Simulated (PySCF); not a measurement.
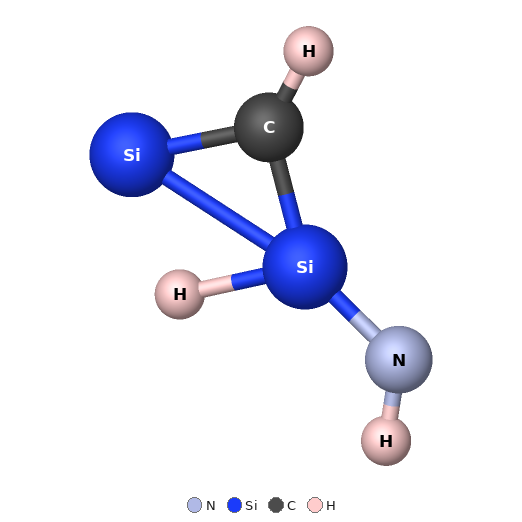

Computed geometry: PBE0-D4/def2-TZVP optimisation. No frequency run is at hand to confirm it as a minimum. Method: RKS PBE0-D4/def2-TZVPP, density fitting (PySCF 2.14.0).

What does the calculation give?

The species is CH3NSi2.
- dispersion correction: −14.9 kJ/mol

The PBE0-D4/def2-TZVPP run behind this (7 atoms in its input) took 14 s on 2 threads of virtual AMD Turin. The host was shared with other jobs.
